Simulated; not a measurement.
**Mo: single-point calculation**

System: Mo (Im-3m, 1 atom in the cell).
Method: DFT, LDA, PAW with the program's default frozen-core files, scalar-relativistic, no spin polarisation.

Its volume is 0.98 times that of the source entry. It belongs to a series of runs on one base structure; here: volume scaled by 0.979, to set the pressure.

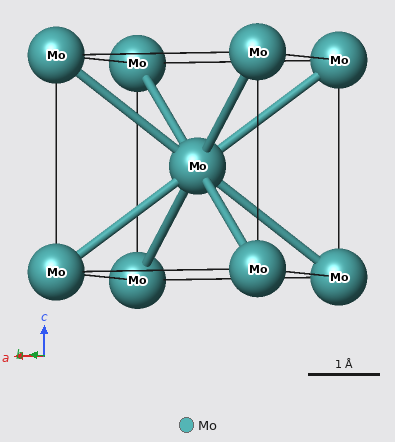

*The structure (ball-and-stick view of the cell 2 times as large as that of the calculation, set on its symmetry axes, seen at an oblique angle). An atom can appear more than once, as a periodic image.*

Near neighbours in the periodic cell (some may lie outside the picture): Mo has 8 Mo at 2.68 Å.

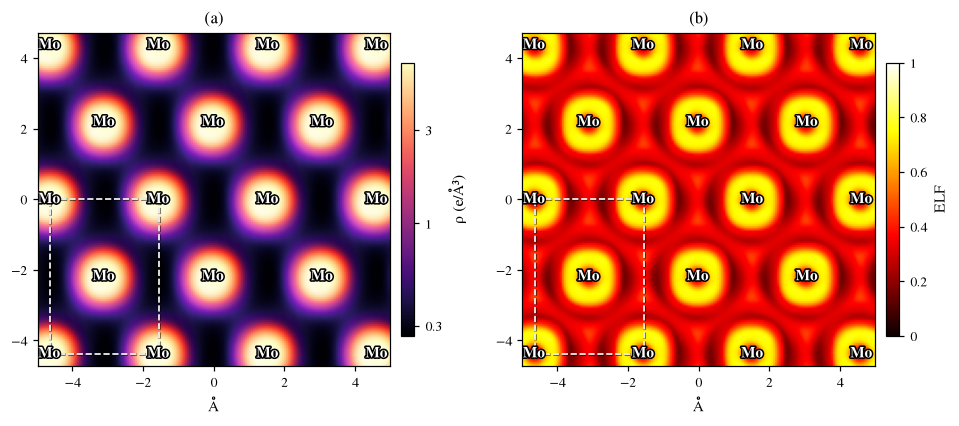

*(a) valence charge density (pseudo); (b) electron localisation function on the (110) plane of the conventional cell.*

The section cuts through Mo sites. Mo–Mo (2.68 Å): ρ is about 0.41 e/Å³ halfway; the ELF is about 0.30 at the midpoint (no localised pair between them). Away from the nuclei the density in this plane falls to 0.27 e/Å³ at its lowest. The strong features right at Mo lie inside the PAW spheres (semicore, d or f shells) and say nothing about bonding. The fields are those of the smooth PAW valence density.

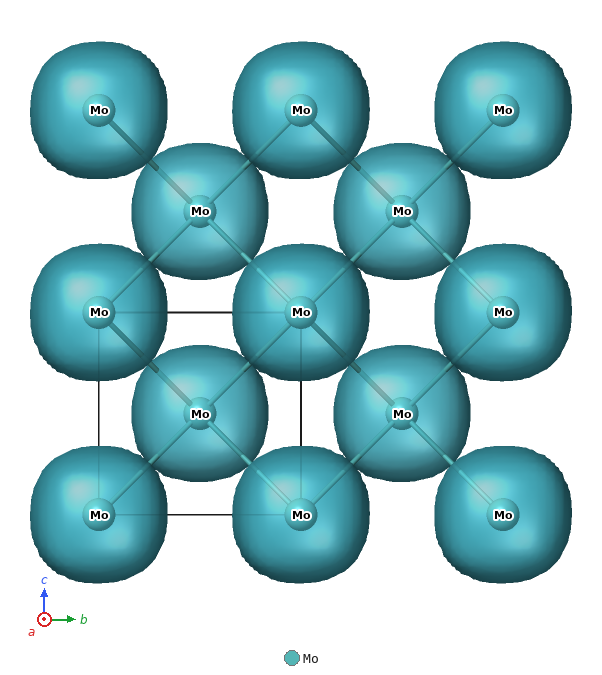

*Isosurface of the valence charge density (pseudo) at 0.5 e/Å³ (cyan), seen along the a axis. Sticks mark near contacts. The outline is the cell set on symmetry axes.*

At this value the density breaks into separate islands; it holds about 75 % of the electrons treated as valence (semicore included). It is pinched off along the Mo–Mo (2.68 Å) contacts. On the grid the lowest density along these lines, outside the cores, is 0.41 e/Å³ (Mo–Mo, 2.68 Å).

These pictures come from the run below.

**Input file**
```yaml
crystal:
  lattice:
    - [-1.5450123877, 1.5450123877, 1.5450123877]
    - [1.5450123877, -1.5450123877, 1.5450123877]
    - [1.5450123877, 1.5450123877, -1.5450123877]
  atoms:
    - { symbol: Mo, position: [0.0, 0.0, 0.0] }
kpoints:
  mp_grid: { grid: [17, 17, 17] }
scf:
  occupations: { method: fermi_dirac, width: 0.05 }
hamiltonian:
  xc: lda
  pseudopotentials: { kind: paw }
output:
  forces: true
  stress: true
  eigenvalues: true
  write_density: true
  write_potential: true
  elf: true
  volumetric_format: npy
```

Launched with:
```bash
dft run input.yaml --threads 1 --pin off --max-ram 3584MiB --backend cpu --events-out ev --progress --plain --runs-dir out
```

**Output**
```
Engine: dft, aarch64-unknown-linux-gnu
Pseudopotentials: kind: paw
Pseudopotential: Mo, paw, valence charge 14, recommended cutoff 420 eV (normal), Mo.paw
Functional definition: SPW92
  exchange = slater_x
  correlation = pw_c
Crystal: 1 atoms, lattice volume = 14.752 Å³
Basis set: ecut = 420 eV, 321 PW (Γ)
Bands: 11, of which v1, the nominal top of the filled ones, is band 7 counted from 1 (6 counted from 0)
Symmetry: 48 space group operations
Space group: Im-3m (ITA 229), of the structure as read, at distance tolerance 2.5e-5 Å
k-points: 165 of 4913
Non-local potential: Mo, projectors of the file, l = 0: 3, l = 1: 2, l = 2: 2, l = 3: 1
PAW form: soft (Blöchl's): semilocal exchange-correlation on the pseudo side does not see the compensation charge
PAW frozen core: Mo, regenerated for the run's functional, and the local potential with it (the file was generated under x = pbe(κ = 0.804, μ = 0.2195149727645171), c = pbe(β = 0.06672455060314922))
PAW one-centre angular grid: Mo, 590 points (default); XC on 64 Gauss nodes
Initial density: superposition of atomic densities (neutral atoms: chi_scale 0, normalization atom), corrected by the library's trained network
Initial wavefunctions: pseudopotential atomic-orbital guess
Functional: x = slater, c = lda
SCF iter   1: F=—  HF=-4842.857940 eV  |F-HF|=—  |Δ(HF+E_count)|=         —  Δρ=8.05e-3  dr2=2.32e-3  ethr=1.77e-3  ⟨swp⟩=5.0  Hψ=10732  notcnv=0
preconditioner: auto → none  [metal: Δε(μ)=0.039 eV  Ē_g=8.826 eV  σ=0.050 eV  W_gap=0.19  n_scr=0 (ndim 8)  ℏωp=23.7 eV  f_vac=0.000  D(μ)=0.43/eV (n_scr^D=0)]
SCF iter   2: F=—  HF=-4842.857385 eV  |F-HF|=—  |Δ(HF+E_count)|=   5.55e-4  Δρ=3.90e-3  dr2=4.83e-4  ethr=1.66e-5  ⟨swp⟩=1.9  Hψ=3456  notcnv=0
SCF iter   3: F=—  HF=-4842.857294 eV  |F-HF|=—  |Δ(HF+E_count)|=   9.06e-5  Δρ=5.60e-4  dr2=3.38e-5  ethr=3.45e-6  ⟨swp⟩=2.4  Hψ=2946  notcnv=0
SCF iter   4: F=—  HF=-4842.857280 eV  |F-HF|=—  |Δ(HF+E_count)|=   1.42e-5  Δρ=9.98e-5  dr2=5.47e-7  ethr=2.41e-7  ⟨swp⟩=2.1  Hψ=2645  notcnv=0
SCF iter   5: F=—  HF=-4842.857280 eV  |F-HF|=—  |Δ(HF+E_count)|=   3.86e-8  Δρ=4.76e-5  dr2=1.31e-7  ethr=3.91e-9  ⟨swp⟩=2.0  Hψ=2968  notcnv=0
SCF iter   6: F=-4842.857280 eV  HF=-4842.857280 eV  |F-HF|=8.29e-9  |Δ(HF+E_count)|=   5.70e-8  Δρ=1.43e-5  dr2=1.07e-8  ethr=7.14e-10  ⟨swp⟩=7.1  Hψ=8904  notcnv=0
SCF 1 converged in 6 iterations: F = -4842.857280 eV  dr2 = 1.07e-8
  greatest PAW one-centre occupation: 0.999 electrons in one spin orbital (limit 2), on the Mo atom at site 0 (counted from 0), in its partial waves of l = 0
SCF converged after 6 iterations
Free energy (F): -4842.857280 eV
Harris-Foulkes:  -4842.857280 eV  (|F-HF|=8.29e-9)
Internal energy: -4842.853281 eV  (E = F + TS)
E sigma→0 (E₀):  -4842.855280 eV
Entropy (-TS):   -0.003998 eV (-3.998 meV/atom)
Fermi energy:    22.349864 eV
--- Per-component energies (eV) ---
  E_band       = -38.702676
  E_kinetic    = 443.873533
  E_local      = -747.505157  (includes V_loc(G=0)·N_el)
  E_nonlocal   = 148.018301
  E_hartree    = 247.304690
  E_xc         = -183.395687
  E_vxc        = -229.937122  (∫ρ·V_xc dr)
  E_paw        = -3089.641670  (= ΣΔE_a)
  E_vpaw       = -147.759350  (= ΣTr[D̂ρ^β])
  E_aug_tail   = 0.000031  (compensation charges beyond the density's cutoff)
  E_ewald      = -1661.980139
  E_core_change = 0.472816  (= ΣΔE_core)
  E_smearing   = -0.003998  (= −TS)
  E_closure    = -0.000000  (closes the sum)
  Σ components = -4842.857280   (vs F -4842.857280, Δ=0.00e0)
--- Forces (eV/Å), atoms counted from 1 ---
  atom   1  Mo     0.00000000    -0.00000000     0.00000000
  max |Σ_I F_I| component: 2.14e-31 eV/Å
--- Stress (GPa, compression-positive) ---
        6.502882      -0.000000      -0.000000
        0.000000       6.502882      -0.000000
        0.000000      -0.000000       6.502882
  P = ⅓ Tr σ = 6.5029 GPa (65.029 kbar)
--- Band table (eV; the first three rows and the last of 165) ---
  k-point 0: bands = ["-38.8928", "-12.0547", "-12.0547", "-12.0547", "14.8485", "20.7822", "20.7822", "20.7822", "24.0031", "24.0031", "37.0628"]
  k-point 1: bands = ["-38.8818", "-12.1164", "-12.0735", "-12.0552", "15.0130", "20.6874", "20.7672", "20.9384", "23.8593", "24.0050", "37.1907"]
  k-point 2: bands = ["-38.8500", "-12.2912", "-12.1269", "-12.0568", "15.4761", "20.4270", "20.6998", "21.3998", "23.5593", "24.0182", "37.4963"]
  k-point 164: bands = ["-38.3272", "-13.2103", "-13.1990", "-13.1990", "16.4040", "16.4365", "26.3579", "26.3579", "26.5405", "31.5433", "32.1061"]
```

**Results in brief**

- outcome: converged
- space group (tolerance 0.01 Å): Im-3m (229)
- electrons treated: 14
- free energy: −4842.8573 eV
- Fermi energy: 22.350 eV
- pressure: 6.50 GPa
- largest force (length of the vector): under 0.001 eV/Å
- hardware: 1 thread of Arm Neoverse V2, 112 GiB of memory available, shared host
- wall time: 2 s
- peak memory: 0.28 GiB

The cell is under a pressure of 6.5 GPa at this level, so it is not at its equilibrium volume.
